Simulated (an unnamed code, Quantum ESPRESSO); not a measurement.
# 2H-WSe2, 2 layers, AA' stacking: the dipole at a withheld member of a series

**Set-up.** Quantum ESPRESSO 7.5, PBE, GBRV ultrasoft. Cell and atoms are relaxed without a field with a D3(BJ) correction and then held. Sawtooth field with dipole correction, 17 Å of vacuum in the starting cell, Fermi-Dirac smearing of 0.002 Ry; bands along a path at each field. The series steps the field along the normal.

| field along the normal | dipole (e Å) |
| --- | --- |
| 0 V/Å | −0.000 |
| 0.05 V/Å | 0.029 |
| 0.1 V/Å | 0.058 |
| 0.2 V/Å | 0.116 |
| 0.3 V/Å | 0.174 |

**Question.** What is the dipole at 0.4 V/Å?

**Fit.** The rows at 0.2 V/Å and 0.3 V/Å give a slope of (0.174 − (0.116))/(0.3 − (0.2)) = 0.58, so a straight line gives 0.232 e Å. A parabola through these and the row at 0.1 V/Å gives 0.232 e Å.

**The withheld run.** 0.232 e Å. The line misses by 0.000 and the parabola by 0.000 e Å. Both misses are under 5 % of the step from the nearer row.

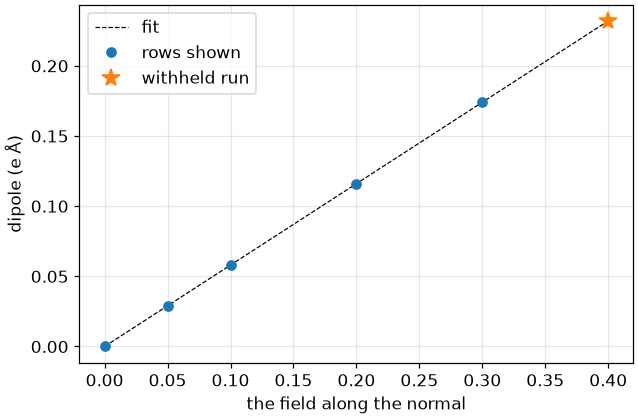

The rows shown, the fit and the withheld run.

Caveats: Ions are held; semilocal gaps are too small; in strong fields empty levels can belong to the vacuum; one stacking. Members without a usable value, or on the other side of zero field or charge, are not listed.

Measured cost of this study's runs, whether or not they are used above (PBE, WSe2, 6 atoms), all on 4 MPI ranks of Arm Neoverse V1, shared host:

| program | run | k-mesh | cutoff | runs | wall time |
| --- | --- | --- | --- | --- | --- |
| Quantum ESPRESSO's pw.x | SCF | 12×12×1 | 40 Ry | 11 | 2.2 to 3.9 min each |
| Quantum ESPRESSO's pp.x | post-processing | – | – | 11 | 1.2 s each |
| Quantum ESPRESSO's pw.x | bands at fixed density | – | 40 Ry | 11 | 47 to 49 s each |

Each time is that of one step. Some steps read the files of earlier runs, which need not all be listed here.
